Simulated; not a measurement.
# Dopants and impurities in GaN

Foreign atoms in GaN (F4̄3m): K on a Ga site (K_Ga); Ba on a Ga site (Ba_Ga); C on a Ga site (C_Ga); Rb on a Ga site (Rb_Ga); La on a Ga site (La_Ga); Pt on a Ga site (Pt_Ga). All were run with r²SCAN. Each line is the lowest formation energy of one defect, its slope the charge, its dots the transition levels. Chemical potentials are those of the pure elements.

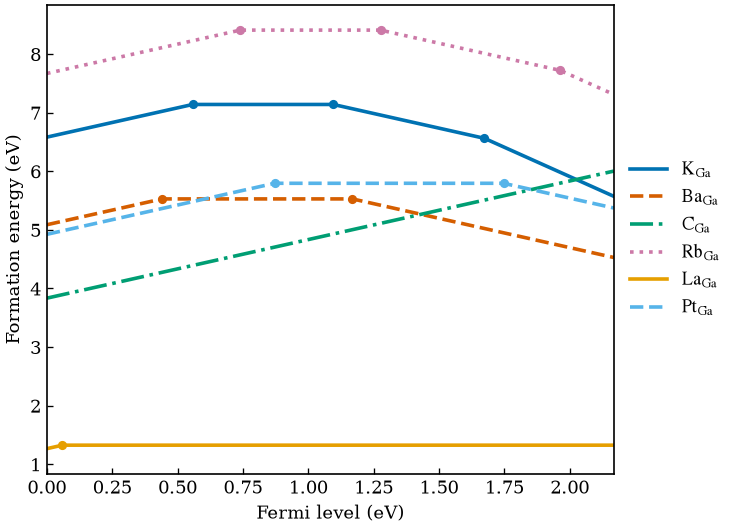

C_Ga is a donor for every position of the Fermi level in the gap. K_Ga, Ba_Ga, Rb_Ga and Pt_Ga can act either way, depending on the Fermi level.

| defect | charge states | transition levels above the valence edge (eV) |
| --- | --- | --- |
| K_Ga | +1 to −2 | +1/0 at 0.56, 0/−1 at 1.10 and −1/−2 at 1.67 |
| Ba_Ga | +1 to −1 | +1/0 at 0.44 and 0/−1 at 1.17 |
| C_Ga | +1 to −1 | none, +1 throughout |
| Rb_Ga | +1 to −2 | +1/0 at 0.74, 0/−1 at 1.28 and −1/−2 at 1.96 |
| La_Ga | +1 to 0 | +1/0 at 0.06 |
| Pt_Ga | +1 to −1 | +1/0 at 0.87 and 0/−1 at 1.75 |

Charged states carry finite-size corrections of up to 0.76 eV. Levels within about 0.2 eV of a band edge can't be told from shallow ones in a cell of 54 atoms. The gap is 2.17 eV in r²SCAN, as a rule still less than the measured one. Compounds of the foreign elements can set lower chemical potentials, which raises each defect's energy by an amount of its own and leaves its levels alone; so compare slopes and levels rather than heights.

Unless a measurement is named, the values are calculated.

Wall times in the study that this comes from, which may hold more runs than are used here, on shared hosts:

| run | level | formula | atoms | charge | k-mesh | cutoff | hardware | runs | wall time |
| --- | --- | --- | --- | --- | --- | --- | --- | --- | --- |
| cell relaxation | r2SCAN | GaN | 2 | 0 | 11×11×11 | 500 eV | 1 × NVIDIA GB200 (shared by up to 2 runs) with 32 threads of Arm Neoverse V2 | 1 | 3.6 s |
| SCF | r2SCAN | GaN | 2 to 54 | 0 | 1×1×1 to 11×11×11 | 500 eV | 1 × NVIDIA GB200 (shared by up to 2 runs) with 32 threads of Arm Neoverse V2 | 3 | 2.9 to 3.4 s each |
| relaxation of atoms | r2SCAN | KGa26N27; GaN | 2 to 54 | -2 to 0 | 2×2×2 to 6×6×6 | 500 eV | 1 × NVIDIA GB200 (shared by up to 2 runs) with 32 threads of Arm Neoverse V2 | 3 | 3.3 to 21 s each |
| relaxation of atoms | r2SCAN, spin-polarised | KGa26N27 | 54 | -1 to +1 | 2×2×2 | 500 eV | 1 × NVIDIA GB200 (shared by up to 2 runs) with 32 threads of Arm Neoverse V2 | 4 | 16 to 27 s each |
| SCF, from a saved state | r2SCAN | KGa26N27 | 54 | -2 to 0 | 2×2×2 | 500 eV | 1 × NVIDIA GB200 (shared by up to 2 runs) with 32 threads of Arm Neoverse V2 | 2 | 2.4 to 2.7 s each |
| SCF and fields at the nuclei, from a saved state | r2SCAN, spin-polarised | KGa26N27 | 54 | -1 to +1 | 2×2×2 | 500 eV | 1 × NVIDIA GB200 (shared by up to 2 runs) with 32 threads of Arm Neoverse V2 | 4 | 5.2 to 5.8 s each |
| SCF and bands | r2SCAN | GaN | 2 | 0 | 6×6×6 | 500 eV | 1 × NVIDIA GB200 (shared by up to 2 runs) with 32 threads of Arm Neoverse V2 | 1 | 2.2 s |
| place-levels (post-processing) | r2SCAN | KGa26N27 | 54 | 0 | – | – | 32 threads of Arm Neoverse V2 | 1 | 0.3 s |
| relaxation of atoms | r2SCAN | BaGa26N27; GaN | 2 to 54 | -1 to +1 | 2×2×2 to 6×6×6 | 500 eV | 4 threads of Arm Neoverse V2 | 3 | 1.4 s to 10 min each |
| relaxation of atoms | r2SCAN, spin-polarised | BaGa26N27 | 54 | 0 to +1 | 2×2×2 | 500 eV | 4 threads of Arm Neoverse V2 | 2 | 22 min each |
| SCF, from a saved state | r2SCAN | BaGa26N27 | 54 | -1 to +1 | 2×2×2 | 500 eV | 4 threads of Arm Neoverse V2 | 2 | 55 to 57 s each |
| SCF, from a saved state | r2SCAN, spin-polarised | BaGa26N27 | 54 | 0 | 2×2×2 | 500 eV | 4 threads of Arm Neoverse V2 | 3 | 3.9 to 7.4 min each |
| SCF and fields at the nuclei, from a saved state | r2SCAN, spin-polarised | BaGa26N27 | 54 | 0 to +1 | 2×2×2 | 500 eV | 4 threads of Arm Neoverse V2 | 2 | 2 to 2.2 min each |
| SCF and bands | r2SCAN | GaN | 2 | 0 | 6×6×6 | 500 eV | 4 threads of Arm Neoverse V2 | 1 | 1.4 s |
| place-levels (post-processing) | r2SCAN | BaGa26N27 | 54 | 0 | – | – | 4 threads of Arm Neoverse V2 | 1 | 0.36 s |
| relaxation of atoms | r2SCAN | Ga26CN27; GaN; RbGa26N27 | 2 to 54 | -2 to +1 | 2×2×2 to 6×6×6 | 500 eV | 4 threads of Arm Neoverse V1 | 6 | 1.5 s to 22 min each |
| relaxation of atoms | r2SCAN, spin-polarised | Ga26CN27; RbGa26N27 | 54 | -1 to +1 | 2×2×2 | 500 eV | 4 threads of Arm Neoverse V1 | 5 | 16 to 32 min each |
| SCF, from a saved state | r2SCAN | Ga26CN27; RbGa26N27 | 54 | -2 to +1 | 2×2×2 | 500 eV | 4 threads of Arm Neoverse V1 | 6 | 56 s to 53 min each |
| SCF, from a saved state | r2SCAN, spin-polarised | Ga26CN27 | 54 | 0 | 2×2×2 | 500 eV | 4 threads of Arm Neoverse V1 | 2 | 3.7 to 3.8 min each |
| SCF and fields at the nuclei, from a saved state | r2SCAN, spin-polarised | Ga26CN27; RbGa26N27 | 54 | -1 to +1 | 2×2×2 | 500 eV | 4 threads of Arm Neoverse V1 | 5 | 2 to 2.4 min each |
| SCF and bands | r2SCAN | GaN | 2 | 0 | 6×6×6 | 500 eV | 4 threads of Arm Neoverse V1 | 2 | 1.6 s each |
| place-levels (post-processing) | r2SCAN | Ga26CN27; RbGa26N27 | 54 | 0 | – | – | 4 threads of Arm Neoverse V1 | 2 | 0.32 to 0.52 s each |
| relaxation of atoms | r2SCAN, spin-polarised | LaGa26N27 | 54 | -1 to +1 | 2×2×2 | 500 eV | 4 threads of AMD EPYC 9R14 (Zen 4) | 2 | 6.5 to 10 min each |
| relaxation of atoms | r2SCAN | LaGa26N27; GaN | 2 to 54 | 0 | 2×2×2 to 6×6×6 | 500 eV | 4 threads of AMD EPYC 9R14 (Zen 4) | 2 | 1.4 s to 3 min each |
| SCF and fields at the nuclei, from a saved state | r2SCAN, spin-polarised | LaGa26N27 | 54 | -1 to +1 | 2×2×2 | 500 eV | 4 threads of AMD EPYC 9R14 (Zen 4) | 2 | 69 to 78 s each |
| SCF, from a saved state | r2SCAN | LaGa26N27 | 54 | 0 | 2×2×2 | 500 eV | 4 threads of AMD EPYC 9R14 (Zen 4) | 3 | 31 to 51 s each |
| SCF and bands | r2SCAN | GaN | 2 | 0 | 6×6×6 | 500 eV | 4 threads of AMD EPYC 9R14 (Zen 4) | 1 | 1.2 s |
| place-levels (post-processing) | r2SCAN | LaGa26N27 | 54 | 0 | – | – | 4 threads of AMD EPYC 9R14 (Zen 4) | 1 | 0.39 s |
| relaxation of atoms | r2SCAN | Ga26PtN27; GaN | 2 to 54 | -1 to +1 | 2×2×2 to 6×6×6 | 500 eV | 4 threads of Intel Xeon Platinum 8259CL at 2.50GHz (Skylake/Cascade Lake) | 3 | 2.4 s to 6.9 min each |
| relaxation of atoms | r2SCAN, spin-polarised | Ga26PtN27 | 54 | -1 to +1 | 2×2×2 | 500 eV | 4 threads of Intel Xeon Platinum 8259CL at 2.50GHz (Skylake/Cascade Lake) | 3 | 15 to 31 min each |
| SCF, from a saved state | r2SCAN | Ga26PtN27 | 54 | -1 to +1 | 2×2×2 | 500 eV | 4 threads of Intel Xeon Platinum 8259CL at 2.50GHz (Skylake/Cascade Lake) | 2 | 56 to 63 s each |
| SCF, from a saved state | r2SCAN, spin-polarised | Ga26PtN27 | 54 | 0 | 2×2×2 | 500 eV | 4 threads of Intel Xeon Platinum 8259CL at 2.50GHz (Skylake/Cascade Lake) | 4 | 4.3 to 7.6 min each |
| SCF and fields at the nuclei, from a saved state | r2SCAN, spin-polarised | Ga26PtN27 | 54 | -1 to +1 | 2×2×2 | 500 eV | 4 threads of Intel Xeon Platinum 8259CL at 2.50GHz (Skylake/Cascade Lake) | 3 | 2 to 2.3 min each |
| SCF and bands | r2SCAN | GaN | 2 | 0 | 6×6×6 | 500 eV | 4 threads of Intel Xeon Platinum 8259CL at 2.50GHz (Skylake/Cascade Lake) | 1 | 2.3 s |
| place-levels (post-processing) | r2SCAN | Ga26PtN27 | 54 | 0 | – | – | 4 threads of Intel Xeon Platinum 8259CL at 2.50GHz (Skylake/Cascade Lake) | 1 | 0.88 s |

Each time is that of one step. Some steps read the files of earlier runs, which need not all be listed here.
